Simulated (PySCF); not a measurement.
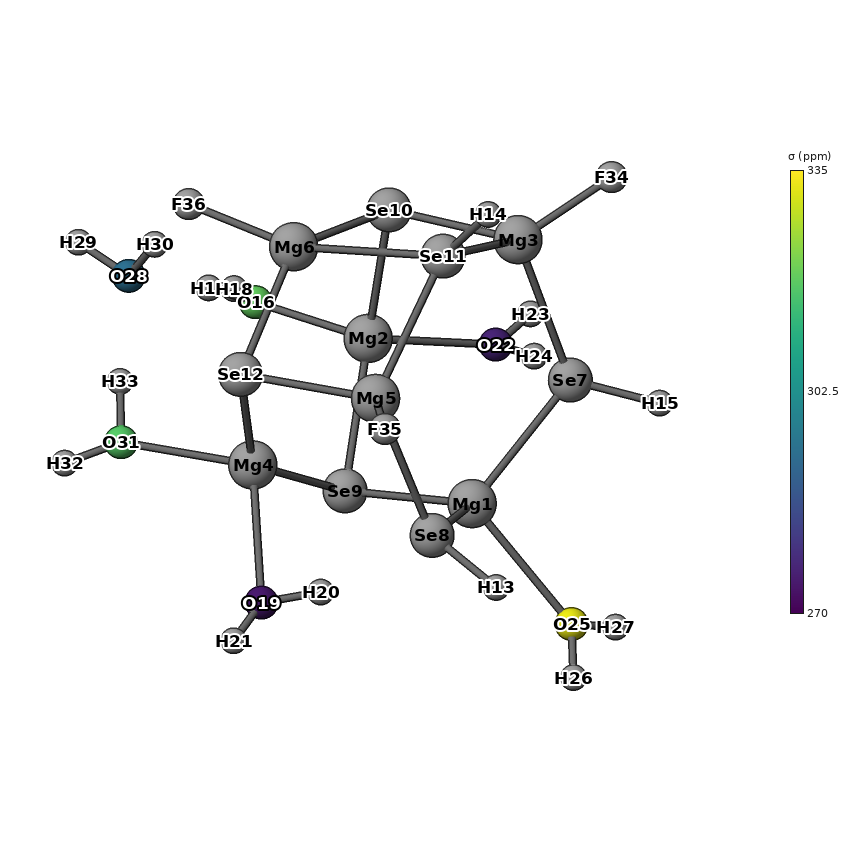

Atoms are coloured by their isotropic NMR shieldings (O only, the others grey). Computed geometry: GFN1-xTB optimisation. No frequency run is at hand to confirm it as a minimum. Properties computed with GIAO KT3/pcSseg-1 NMR shielding, non-relativistic, gas phase (PySCF 2.14.0).

Which O atom is the most shielded (lowest chemical shift)?

O25 (332.5 ppm).

Which O atom is the least shielded (highest chemical shift)?

O19 (274.8 ppm).

How wide is the range of O shifts?

57.7 ppm.

Give the isotropic NMR shieldings of the O atoms atom by atom.

| atom | σ (ppm) |
| --- | --- |
| O16 | 319.3 |
| O19 | 274.8 |
| O22 | 276.8 |
| O25 | 332.5 |
| O28 | 293.6 |
| O31 | 317.8 |

The geometry is semi-empirical. Around Mg, Se such bond lengths and angles can be off by a tenth of an ångström or more and by several degrees, and values that hang on the shape move with them.

The KT3/pcSseg-1 NMR shielding run behind this (36 atoms in its input) took 57 s of wall time on 2 threads of Arm Neoverse N1, with a peak memory of 1.3 GiB. The host was shared, so the time is rough.
